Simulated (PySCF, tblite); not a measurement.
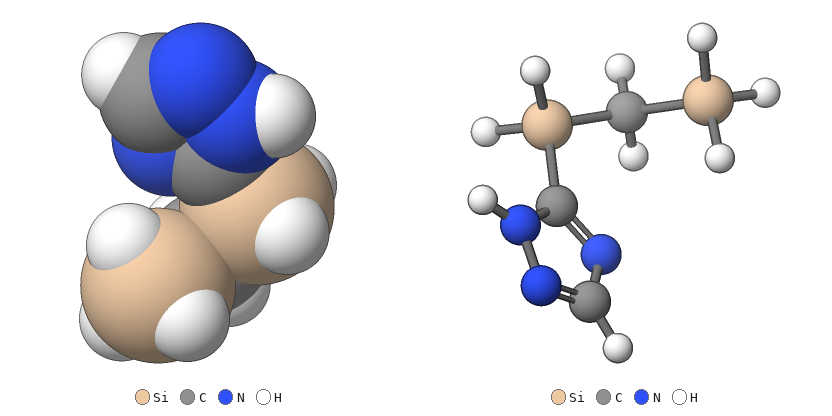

The same structure drawn twice, from different directions.

The geometry was computed by an optimisation with GFN2-xTB. A GFN2-xTB frequency run at this geometry shows a minimum.

Identify the structure.

The molecule is C₃H₉N₃Si₂. As SMILES it reads `[SiH3]C[SiH2]c1ncn[nH]1`. Independent rings (smallest set): 1 of 5 members, 1 of them aromatic. Among its groups: Si–H bond. This geometry has C1 symmetry. Coordination: 2 Si tetrahedral; 1 C tetrahedral; 2 C trigonal planar; 2 N bent; 1 N trigonal planar.

The parts below concern this one geometry. Atoms keep their numbers from picture to picture.

### Shape

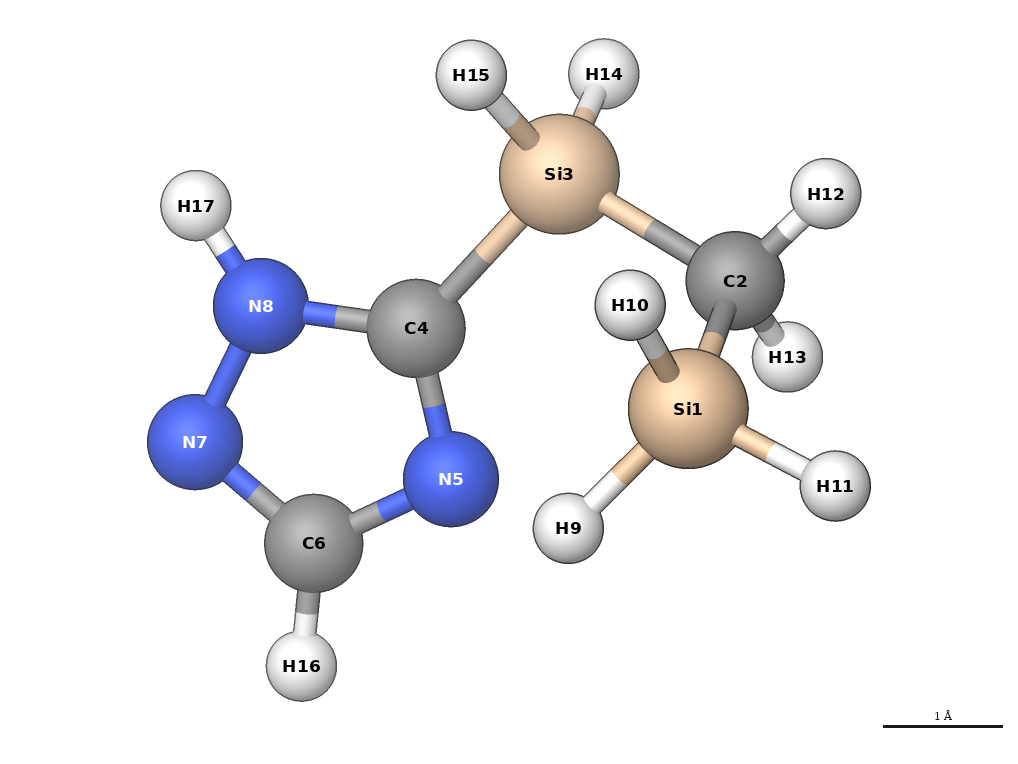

Atoms carry their numbers in the input. A GFN2-xTB frequency run at this geometry shows a minimum.

Which atoms are bonded, and how long are the bonds? Leave out bonds to hydrogen.

```tsv
bond	length (Å)	order
Si1–C2	1.906	single
C2–Si3	1.889	single
Si3–C4	1.876	single
C4–N5	1.320	aromatic
C4–N8	1.351	aromatic
N5–C6	1.344	aromatic
C6–N7	1.313	aromatic
N7–N8	1.337	aromatic
```

### Electronic properties

A GFN2-xTB frequency run at this geometry shows a minimum. Properties computed with PBE0/pcSseg-1, gas phase (PySCF 2.14.0).

Predict the main results.

- dipole moment: 2.34 D
- HOMO energy (Kohn–Sham orbital): −7.81 eV
- LUMO energy (Kohn–Sham orbital): −0.42 eV
- HOMO–LUMO gap: 7.39 eV

### NMR shielding

The questions are on isotropic NMR shieldings of the Si atoms. A GFN2-xTB frequency run at this geometry shows a minimum. Level of theory: GIAO PBE0/pcSseg-1 NMR shielding, non-relativistic, gas phase (PySCF 2.14.0).

Give the isotropic NMR shieldings of the Si atoms atom by atom.

| atom | σ (ppm) |
| --- | --- |
| Si1 | 422.6 |
| Si3 | 407.3 |

### Ring current

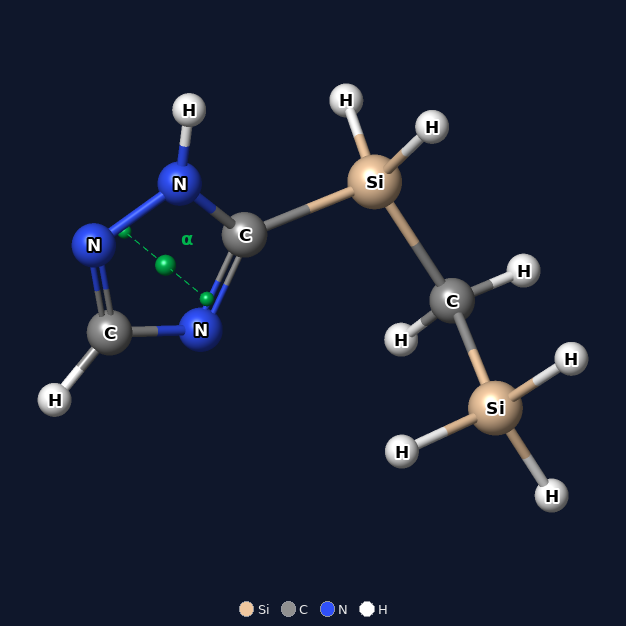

The small points mark where nucleus-independent chemical shifts (NICS) were computed: at the centre of each lettered ring and 1 Å above and below it. A GFN2-xTB frequency run at this geometry shows a minimum. Properties computed with GIAO PBE0/pcSseg-1 NMR shielding, non-relativistic, gas phase (PySCF 2.14.0).

Give NICS(0), NICS(1) and the out-of-plane component NICS(1)zz for each ring (means of the two sides).

```
ring  members  NICS(0)  NICS(1)  NICS(1)zz
   α     C2N3    −13.5    −12.7      −34.3
```

Values in ppm.

What do the values say about the ring currents?

Ring α: diatropic, as in an aromatic ring. NICS is one index among several.

### Quadrupole coupling

A GFN2-xTB frequency run at this geometry shows a minimum. Electric field gradients from the ground-state density, PBE0/pcSseg-1 (PySCF 2.14.0), non-relativistic apart from any core potentials.

Give the largest field-gradient component, the quadrupole coupling constant and the asymmetry for 14N at N5 (Q = 20.44 mb), 14N at N7 (Q = 20.44 mb), 14N at N8 (Q = 20.44 mb), 2H at H9 (Q = 2.86 mb), 2H at H10 (Q = 2.86 mb), 2H at H11 (Q = 2.86 mb), 2H at H12 (Q = 2.86 mb).

```json
{"atom": "N5", "V_zz (a.u.)": "−0.959", "e²qQ/h (MHz)": "−4.61", "η": "0.10"}
{"atom": "N7", "V_zz (a.u.)": "−1.077", "e²qQ/h (MHz)": "−5.17", "η": "0.53"}
{"atom": "N8", "V_zz (a.u.)": "−0.649", "e²qQ/h (MHz)": "−3.12", "η": "0.55"}
{"atom": "H9", "V_zz (a.u.)": "0.165", "e²qQ/h (MHz)": "0.111", "η": "0.02"}
{"atom": "H10", "V_zz (a.u.)": "0.160", "e²qQ/h (MHz)": "0.107", "η": "0.02"}
{"atom": "H11", "V_zz (a.u.)": "0.161", "e²qQ/h (MHz)": "0.108", "η": "0.01"}
{"atom": "H12", "V_zz (a.u.)": "0.320", "e²qQ/h (MHz)": "0.215", "η": "0.01"}
```

The geometry is semi-empirical. Around Si such bond lengths and angles can be off by a tenth of an ångström or more and by several degrees, and values that hang on the shape move with them.

Wall time with 17 atoms in the input: PBE0/pcSseg-1 NMR shielding in PySCF, 1.7 min, on one thread of Intel Xeon at 2.5 GHz. The hosts were shared with other jobs, which can slow a run.
